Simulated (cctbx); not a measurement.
# Bonding in the diffraction of Ge

Ge in the cubic space group Fd3̄m, with a = 5.658 Å. Static structure factors of the conventional cell, from a density by PBE in GPAW (a 700 eV cutoff and 8 × 8 × 8 k-points), are set against those of free spherical atoms at the same places.

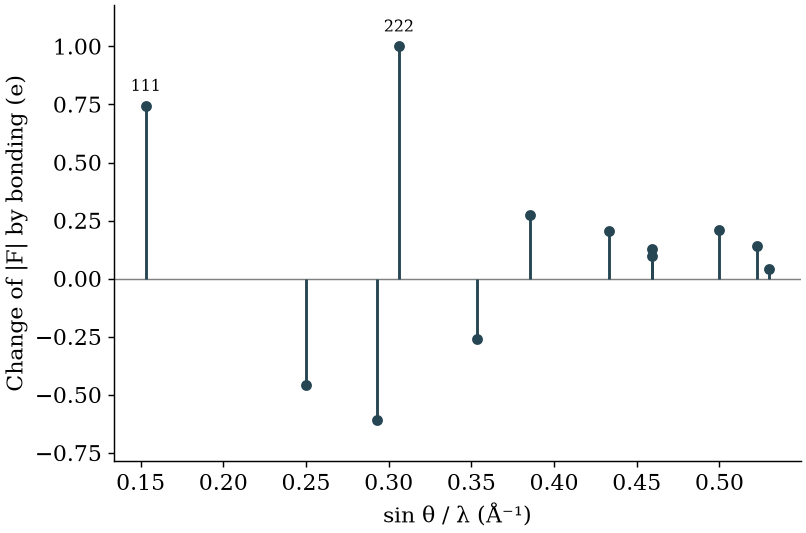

The largest change is on 222, which superposed free atoms leave at 0.00 e and the crystal lifts to 1.00 e. Past 0.35 Å⁻¹ no reflection shown changes by more than 0.28 e. Bonding rearranges the outer electrons, which are spread out and therefore scatter to small angles alone.

Values given without a source come from calculations.

Wall times in the study that this comes from, which may hold more runs than are used here (Ge), on shared hosts:

| program | run | level | atoms | k-mesh | cutoff | hardware | wall time |
| --- | --- | --- | --- | --- | --- | --- | --- |
| GPAW | SCF and density | PBE | 2 | 8×8×8 | 700 eV | 4 MPI ranks of Arm Neoverse V2 | 4.3 s |
| cctbx | structure factors | – | – | – | – | 1 thread of Arm Neoverse V2 | 0.26 s |

Each time is that of one step. Some steps read the files of earlier runs, which need not all be listed here.
